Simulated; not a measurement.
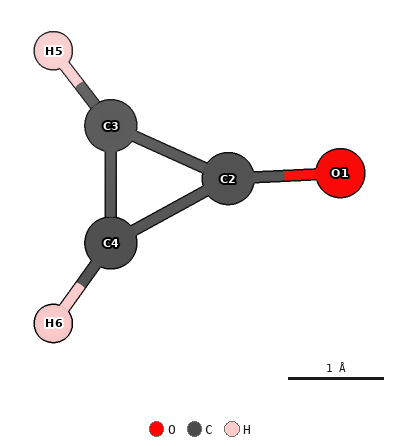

Figure 1. The starting structure (ball-and-stick view, seen at a tilt; atoms are numbered from 1 in the order of the input). Bond lengths as drawn: C–C 1.33 to 1.41 Å, C–H 1.07 Å and C–O 1.19 Å.

**Geometry relaxation, with input and output: C3H2O (charge +1)**

System: C3H2O (2-cyclopropen-1-one), charge +1, multiplicity 2.
Method: HF/6-31G*, UHF.

The geometry was optimised with HF/6-31G*. Figures and captions count atoms from 1; the log counts them from 0 in places.

## Input file
```yaml
crystal:
  periodic: [false, false, false]
  atoms:
    - {symbol: O, position_ang: [-0.019223, -1.842369, 0.843387]}
    - {symbol: C, position_ang: [-0.007930, -0.760123, 0.347966]}
    - {symbol: C, position_ang: [0.584187, 0.233667, -0.461209]}
    - {symbol: C, position_ang: [-0.576405, 0.511818, 0.119955]}
    - {symbol: H, position_ang: [1.359254, 0.605063, -1.100830]}
    - {symbol: H, position_ang: [-1.339873, 1.251944, 0.250751]}
basis:
  gaussian: {orbitals: "6-31G*"}
total_charge: 1
magnetization: {spin_polarized: true, initial_magnetization: 1}
hamiltonian: {xc: hf}
relax: {}
```

Run on 1 thread of Arm Neoverse V1, 24 GiB of memory available, shared host.

Launch command:
```bash
dft run run.yaml --threads 1 --pin off --max-ram 3480MiB --events-out events.jsonl --progress --plain --runs-dir runs
```

## Output
```
The last accepted step is kept in runs//last_step.txt (removed where the run ends without a failure and the disk answers)
Functional definition: HF
  name "HF"
  exchange = exact_x
  correlation = 0
690 factors; integrals over basis functions are off by at most 3.7e-4 eV
mean field evaluation 1: about -5143.6156 eV, gradient 3.1e1 eV
mean field evaluation 2: about -5143.6160 eV, gradient 3.1e1 eV
mean field evaluation 4: about -5148.5401 eV, gradient 4.6e0 eV
mean field evaluation 8: about -5149.3096 eV, gradient 4.1e-1 eV
mean field evaluation 16: about -5144.8987 eV, gradient 1.8e1 eV
mean field evaluation 32: about -5148.1201 eV, gradient 9.1e-1 eV
mean field -5149.31366019 eV, -189.2337866818 hartree, gradient 1.6e-5 eV, S^2 0.775224; 0 other end points of the search recorded, 0 dependent functions left out
the calculation of the forces begins
reference -5149.31366019 eV, -189.2337866818 hartree; 14, 13 occupied and 50, 51 virtual orbitals, 690 factors
relax step   1: F+E_penalty+E_count = -5149.31366019 eV  Δ(F+E_penalty+E_count) = +0.000e0 eV  max|allowed force component| = 4.551e0 eV/Å  Δτ_max = 0.0000 Å  (93 SCF iters, accepted)
these checks for a lower state are left out or cut short: starts, cluster_reference, orbital_swaps, neighbouring_geometries, increment
690 factors; integrals over basis functions are off by at most 4.4e-4 eV
mean field evaluation 64: about -5149.4495 eV, gradient 5.3e-2 eV
mean field -5149.44951044 eV, -189.2387790863 hartree, gradient 4.2e-5 eV, S^2 0.770470; 0 other end points of the search recorded, 0 dependent functions left out
the calculation of the forces begins
reference -5149.44951044 eV, -189.2387790863 hartree; 14, 13 occupied and 50, 51 virtual orbitals, 690 factors
relax step   2: F+E_penalty+E_count = -5149.44951044 eV  Δ(F+E_penalty+E_count) = -1.359e-1 eV  max|allowed force component| = 2.308e0 eV/Å  Δτ_max = 0.0339 Å  (35 SCF iters, accepted)
these checks for a lower state are left out or cut short: starts, cluster_reference, orbital_swaps, neighbouring_geometries, increment
690 factors; integrals over basis functions are off by at most 5.1e-4 eV
mean field -5149.50454149 eV, -189.2408014403 hartree, gradient 3.2e-5 eV, S^2 0.765564; 0 other end points of the search recorded, 0 dependent functions left out
the calculation of the forces begins
reference -5149.50454149 eV, -189.2408014403 hartree; 14, 13 occupied and 50, 51 virtual orbitals, 690 factors
relax step   3: F+E_penalty+E_count = -5149.50454149 eV  Δ(F+E_penalty+E_count) = -5.503e-2 eV  max|allowed force component| = 3.115e-1 eV/Å  Δτ_max = 0.0629 Å  (58 SCF iters, accepted)
these checks for a lower state are left out or cut short: starts, cluster_reference, orbital_swaps, neighbouring_geometries, increment
690 factors; integrals over basis functions are off by at most 5.2e-4 eV
mean field -5149.50684212 eV, -189.2408859867 hartree, gradient 2.6e-5 eV, S^2 0.766086; 0 other end points of the search recorded, 0 dependent functions left out
the calculation of the forces begins
reference -5149.50684212 eV, -189.2408859867 hartree; 14, 13 occupied and 50, 51 virtual orbitals, 690 factors
relax step   4: F+E_penalty+E_count = -5149.50684212 eV  Δ(F+E_penalty+E_count) = -2.301e-3 eV  max|allowed force component| = 1.134e-1 eV/Å  Δτ_max = 0.0084 Å  (53 SCF iters, accepted)
these checks for a lower state are left out or cut short: starts, cluster_reference, orbital_swaps, neighbouring_geometries, increment
690 factors; integrals over basis functions are off by at most 5.2e-4 eV
mean field -5149.50706536 eV, -189.2408941906 hartree, gradient 2.2e-5 eV, S^2 0.766153; 0 other end points of the search recorded, 0 dependent functions left out
the calculation of the forces begins
reference -5149.50706536 eV, -189.2408941906 hartree; 14, 13 occupied and 50, 51 virtual orbitals, 690 factors
relax step   5: F+E_penalty+E_count = -5149.50706536 eV  Δ(F+E_penalty+E_count) = -2.232e-4 eV  max|allowed force component| = 3.338e-2 eV/Å  Δτ_max = 0.0024 Å  (52 SCF iters, accepted)
these checks for a lower state are left out or cut short: starts, cluster_reference, orbital_swaps, neighbouring_geometries, increment
690 factors; integrals over basis functions are off by at most 5.2e-4 eV
mean field evaluation 96: about -5149.5071 eV, gradient 1.4e-4 eV
mean field -5149.50711017 eV, -189.2408958375 hartree, gradient 2.4e-5 eV, S^2 0.766203; 0 other end points of the search recorded, 0 dependent functions left out
the calculation of the forces begins
reference -5149.50711017 eV, -189.2408958375 hartree; 14, 13 occupied and 50, 51 virtual orbitals, 690 factors
relax step   6: F+E_penalty+E_count = -5149.50711017 eV  Δ(F+E_penalty+E_count) = -4.482e-5 eV  max|allowed force component| = 1.078e-2 eV/Å  Δτ_max = 0.0022 Å  (49 SCF iters, accepted)
these checks for a lower state are left out or cut short: starts, cluster_reference, orbital_swaps, neighbouring_geometries, increment
690 factors; integrals over basis functions are off by at most 5.2e-4 eV
mean field -5149.50711323 eV, -189.2408959501 hartree, gradient 4.1e-5 eV, S^2 0.766219; 0 other end points of the search recorded, 0 dependent functions left out
the calculation of the forces begins
reference -5149.50711323 eV, -189.2408959501 hartree; 14, 13 occupied and 50, 51 virtual orbitals, 690 factors
relax step   7: F+E_penalty+E_count = -5149.50711323 eV  Δ(F+E_penalty+E_count) = -3.063e-6 eV  max|allowed force component| = 4.184e-4 eV/Å  Δτ_max = 0.0003 Å  (45 SCF iters, accepted)
690 factors; integrals over basis functions are off by at most 5.2e-4 eV
mean field evaluation 128: about -5149.1157 eV, gradient 1.2e0 eV
mean field evaluation 160: about -5145.6859 eV, gradient 2.4e1 eV
```

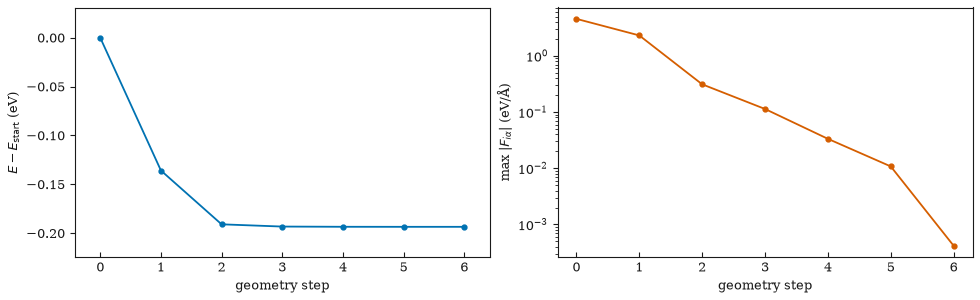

Figure 2. Progress of the relaxation, step by step (the first geometry is step 0 here and step 1 in the log).

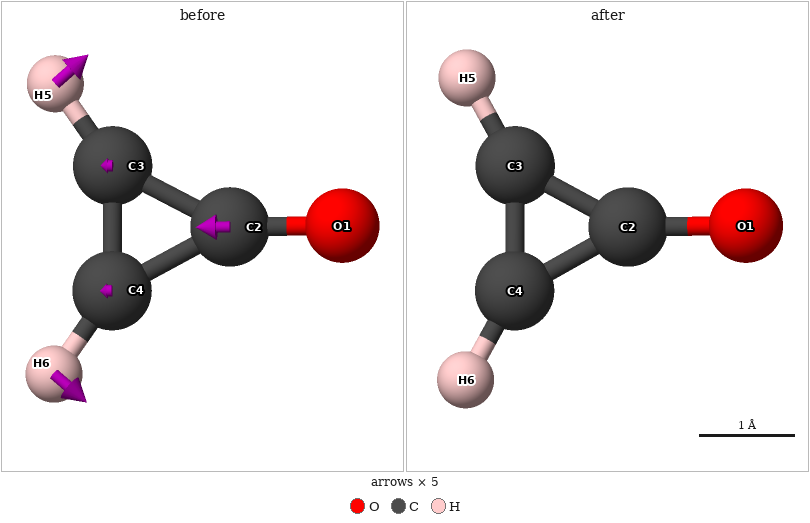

Figure 3. Before (left) and after (right) the relaxation, at one scale (ball-and-stick view, seen at a tilt). The pink arrows give the displacements, magnified 5 times. The largest moves after the best rigid fit, 0.093 Å, are those of H5 and H6. Largest moves by element: H 0.093 Å, C 0.073 Å, O 0.016 Å. Among the contacts that change: O1–C2 1.190 → 1.247 Å, C2–C3 1.412 → 1.371 Å. Among the angles that change: C4–C3–H5 145.2° → 151.3°, C2–C3–H5 152.8° → 147.7°. After 6 geometry steps the energy has fallen by 0.193 eV. The largest force component goes from 4.6 to 0.00042 eV/Å. (Atoms are counted from 1 in the order of the input.)

```
mean field -5149.50711323 eV, -189.2408959501 hartree, gradient 4.1e-5 eV, S^2 0.766219; 1 other end points of the search recorded, 0 dependent functions left out
the calculation of the forces begins
reference -5149.50711323 eV, -189.2408959501 hartree; 14, 13 occupied and 50, 51 virtual orbitals, 690 factors
Total energy: -5149.50711323 eV, -189.2408959501 hartree
Atom 0 at    -0.019075    -1.828163     0.836884 Å, force    -0.000001    -0.000135     0.000062 eV/Å
Atom 1 at    -0.007240    -0.693971     0.317683 Å, force     0.000001     0.000057    -0.000026 eV/Å
Atom 2 at     0.585065     0.257184    -0.472359 Å, force    -0.000418     0.000053     0.000231 eV/Å
Atom 3 at    -0.576789     0.535637     0.109436 Å, force     0.000417    -0.000147    -0.000188 eV/Å
Atom 4 at     1.412342     0.528333    -1.098520 Å, force     0.000226     0.000033    -0.000152 eV/Å
Atom 5 at    -1.394293     1.200980     0.306895 Å, force    -0.000224     0.000140     0.000073 eV/Å
Dipole moment:     0.006682     0.640338    -0.293129 e Å
```

## Trajectory as extended XYZ (Å, eV, eV/Å), 7 frames, from step=1 to step=7
```
6
Properties=species:S:1:pos:R:3:forces:R:3 step=1 energy=-5149.31366
O    -0.0192   -1.8424    0.8434   -0.0303  -2.9028   1.3288
C    -0.0079   -0.7601    0.3480    0.0475   4.5512  -2.0834
C     0.5842    0.2337   -0.4612   -1.2148  -0.1750   0.8187
C    -0.5764    0.5118    0.1200    1.2051  -0.7549  -0.3930
H     1.3593    0.6051   -1.1008    0.3150  -0.4357   0.0048
H    -1.3399    1.2519    0.2508   -0.3225  -0.2829   0.3241
6
Properties=species:S:1:pos:R:3:forces:R:3 step=2 energy=-5149.44951
O    -0.0192   -1.8431    0.8437   -0.0122  -1.1717   0.5364
C    -0.0077   -0.7338    0.3359    0.0241   2.3075  -1.0563
C     0.5815    0.2440   -0.4642   -0.2267  -0.2478   0.2499
C    -0.5735    0.5208    0.1141    0.2204  -0.3550   0.0260
H     1.3793    0.5778   -1.1007    0.1155  -0.2949   0.0627
H    -1.3604    1.2343    0.2712   -0.1211  -0.2381   0.1812
6
Properties=species:S:1:pos:R:3:forces:R:3 step=3 energy=-5149.50454
O    -0.0190   -1.8236    0.8348   -0.0015  -0.1446   0.0662
C    -0.0072   -0.6895    0.3156   -0.0033  -0.3115   0.1426
C     0.5867    0.2535   -0.4717    0.0123   0.2713  -0.1299
C    -0.5785    0.5327    0.1118   -0.0066   0.2758  -0.1205
H     1.4155    0.5264   -1.0996   -0.0831  -0.0257   0.0622
H    -1.3975    1.2005    0.3090    0.0821  -0.0653  -0.0205
6
Properties=species:S:1:pos:R:3:forces:R:3 step=4 energy=-5149.50684
O    -0.0191   -1.8312    0.8383    0.0012   0.1134  -0.0519
C    -0.0073   -0.6949    0.3181   -0.0003  -0.0327   0.0150
C     0.5856    0.2564   -0.4723   -0.0748  -0.0089   0.0495
C    -0.5774    0.5351    0.1100    0.0742  -0.0446  -0.0251
H     1.4113    0.5312   -1.0992    0.0024  -0.0142   0.0049
H    -1.3932    1.2034    0.3052   -0.0027  -0.0130   0.0075
6
Properties=species:S:1:pos:R:3:forces:R:3 step=5 energy=-5149.50706
O    -0.0191   -1.8291    0.8373    0.0001   0.0143  -0.0065
C    -0.0072   -0.6945    0.3179   -0.0003  -0.0334   0.0153
C     0.5849    0.2564   -0.4719    0.0174   0.0130  -0.0165
C    -0.5767    0.5347    0.1098   -0.0170   0.0212   0.0008
H     1.4109    0.5302   -1.0985    0.0077  -0.0094  -0.0005
H    -1.3928    1.2022    0.3054   -0.0079  -0.0057   0.0074
6
Properties=species:S:1:pos:R:3:forces:R:3 step=6 energy=-5149.50711
O    -0.0191   -1.8282    0.8369    0.0000   0.0008  -0.0003
C    -0.0072   -0.6939    0.3177   -0.0001  -0.0055   0.0025
C     0.5851    0.2571   -0.4724   -0.0108   0.0013   0.0060
C    -0.5768    0.5356    0.1095    0.0107  -0.0038  -0.0048
H     1.4121    0.5284   -1.0984    0.0079   0.0017  -0.0056
H    -1.3941    1.2010    0.3068   -0.0078   0.0055   0.0023
6
Properties=species:S:1:pos:R:3:forces:R:3 step=7 energy=-5149.50711
O    -0.0191   -1.8282    0.8369    0.0000  -0.0001   0.0001
C    -0.0072   -0.6940    0.3177    0.0000   0.0001   0.0000
C     0.5851    0.2572   -0.4724   -0.0004   0.0001   0.0002
C    -0.5768    0.5356    0.1094    0.0004  -0.0001  -0.0002
H     1.4123    0.5283   -1.0985    0.0002   0.0000  -0.0002
H    -1.3943    1.2010    0.3069   -0.0002   0.0001   0.0001
```

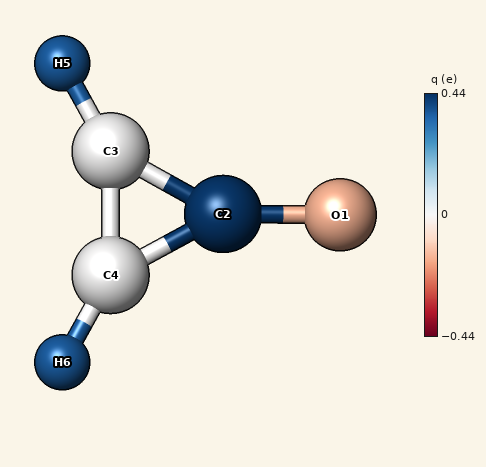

Figure 4. Mulliken charges, as the colour of each atom (ball-and-stick view, seen on its broad side; atoms are numbered from 1 in the order of the input). By element: O −0.15, C 0.00 to +0.42 and H +0.37 e.

## Results in brief

```csv
quantity,value
outcome,converged
total energy,−189.240896 hartree
basis functions,64
largest force,0.000 eV/Å
⟨S²⟩,0.766
SCF solution under orbital rotations,stable
wall time,9 s
peak memory,0.11 GiB
```
